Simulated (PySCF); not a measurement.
# CH$_{4}$Si (SMILES [CH][SiH3]) (triplet): what the fields show

Input

```
{"job": {"kind": "epr", "basis": "pcH-1"}, "charge": 0, "multiplicity": 3}
C      1.248768    -0.282007     0.265418
Si    -0.511118     0.013367    -0.026092
H      2.264561    -0.019161     0.054697
H     -1.081740    -1.057317    -0.854645
H     -0.694925     1.301478    -0.717209
H     -1.222424     0.045630     1.256256
```

Command:

```sh
OMP_NUM_THREADS=1 python probes_run.py task.json out
```

Geometry: GFN2-xTB.

These are results of UKS B3LYP, pcH-1 on C H Si, non-relativistic, mean-field spin-orbit, GIAO (PySCF), not measurements.

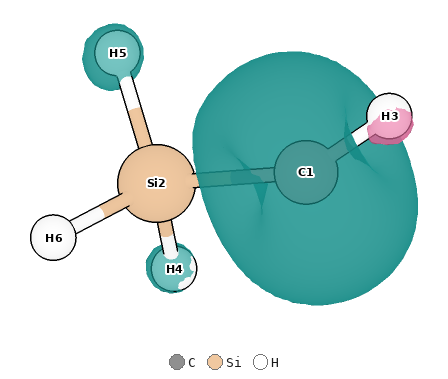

Figure 1. Isosurfaces of the spin density (α minus β) at +0.05 (teal) and −0.05 e/Å³ (pink), seen at a tilt.

Describe the spin distribution.

Answer. The unpaired spin (2 electrons) lies mostly on C1 (about 1.6), Si2 (about 0.2) and H3 (about 0.1), in electrons by Hirshfeld's partition.

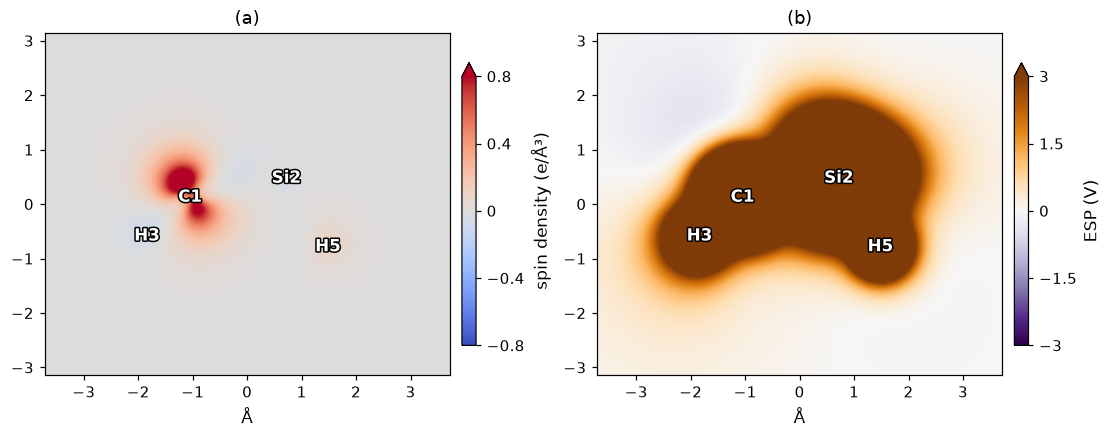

Figure 2. (a) spin density; (b) molecular electrostatic potential on the plane of atoms C1, Si2 and H5.

What do the fields say about this system?

Answer. Atoms in the plane: C, Si and H.

In this plane, outside the dense part of the molecule, the potential is most negative (−0.4 V) near C1.

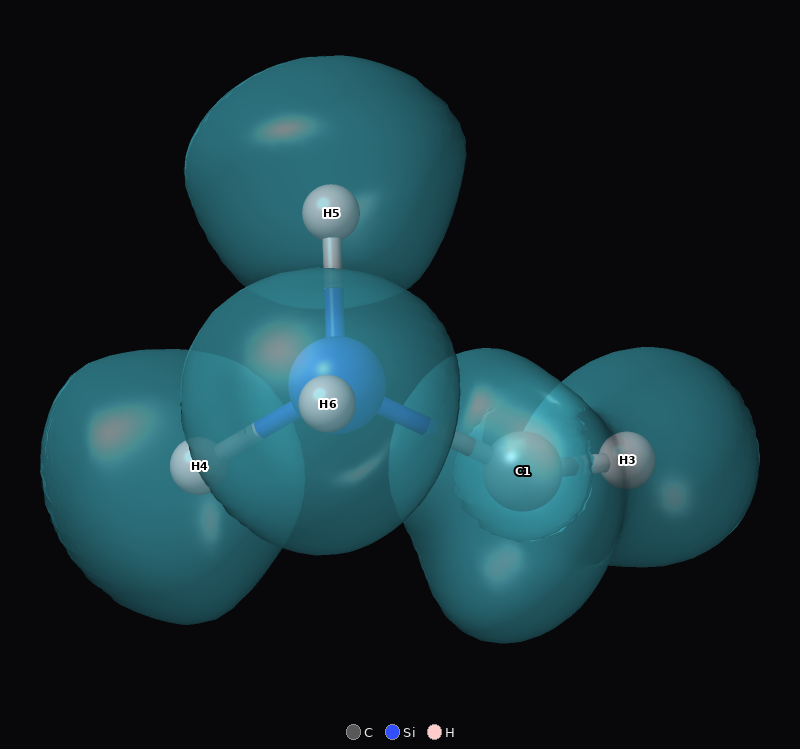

Figure 3. Isosurface of the electron localisation function at 0.75 (cyan), seen at a tilt. Core shells and regions of very low density are left out.

Identify the bonds, lone pairs and shells in this picture.

Answer. The ELF exceeds this value in three regions around hydrogen nuclei and one joined region spread over several atoms (C, H), in which their bonds and any lone pairs are merged. Along the contacts the grid gives the following. C–Si (1.81 Å): the ELF peaks at about 0.95 between the atoms: localised, covalent bonding. C–H (1.07 Å): the ELF climbs to about 1 towards the hydrogen, as it does in any bond to H; a covalent bond by its length.

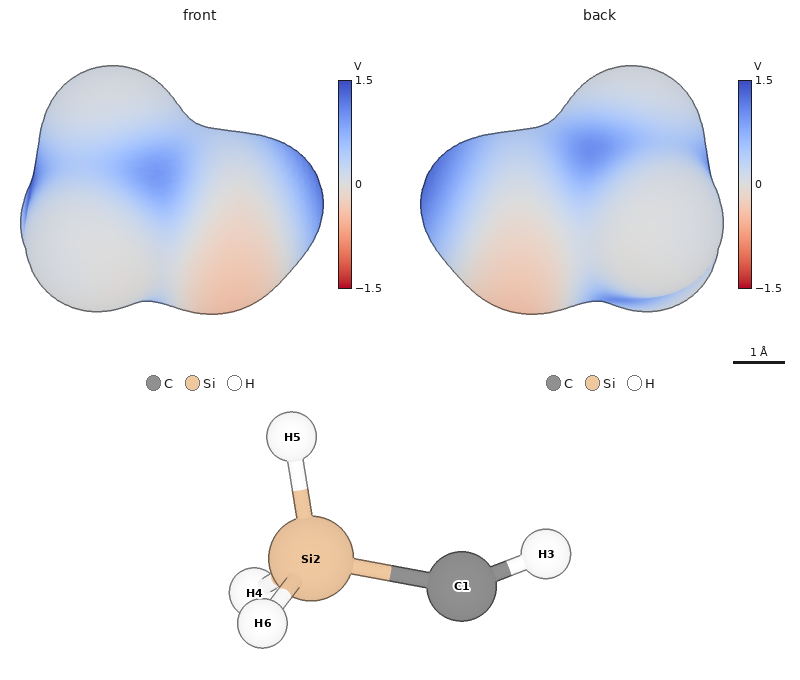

Figure 4. The molecular electrostatic potential painted on the density surface at 0.002 e/bohr³, seen from the front and from behind; the colour scale runs from red (negative) to blue (positive). The bare structure is drawn below in the same view.

Describe the electrostatic potential map.

Answer. The most negative region (about −0.4 V) lies over C1, the most positive (about +1.2 V) over Si2 and H3.

The PySCF run behind this (6 atoms in its input) took 10 s on one thread of Arm Neoverse V1, with a peak memory of 0.32 GiB. The host was shared with other jobs.
